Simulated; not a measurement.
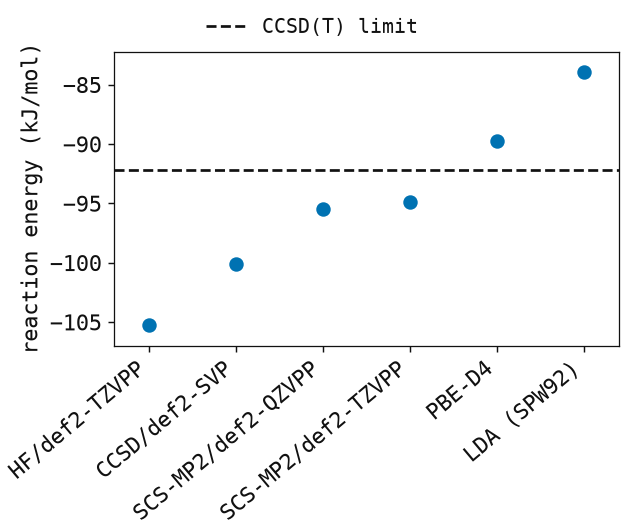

Electronic reaction energy of CH₈AlNSi ([NH2][AlH][CH2][SiH3]) + HF (F) → CH₆AlFSi ([F][AlH][CH2][SiH3]) + NH₃ (N) (SMILES in brackets) at several levels (functionals in def2-TZVPP unless a basis is named), isolated molecules at PBE0-D4 triple-zeta geometries, minima by their frequencies, no zero-point or thermal terms. The line is frozen-core CCSD(T) at the basis limit (MP2 extrapolated from triple and quadruple zeta, plus CCSD(T) less MP2 in a smaller set). The distance of CCSD/def2-SVP, SCS-MP2/def2-QZVPP and SCS-MP2/def2-TZVPP to the limit includes basis error.

Question: What range do the values span, the line included?

Answer: From −105.3 kJ/mol (HF/def2-TZVPP) to −83.9 kJ/mol (LDA (SPW92)).

Question: Give the values.

Answer:
```csv
level,kJ/mol,less CCSD(T) limit
HF/def2-TZVPP,−105.3,−13.1
CCSD/def2-SVP,−100.1,−8.0
SCS-MP2/def2-QZVPP,−95.5,−3.3
SCS-MP2/def2-TZVPP,−94.8,−2.7
PBE-D4,−89.8,2.4
LDA (SPW92),−83.9,8.2
CCSD(T) limit,−92.1,0.0
```

Note: one conformer of each flexible molecule.
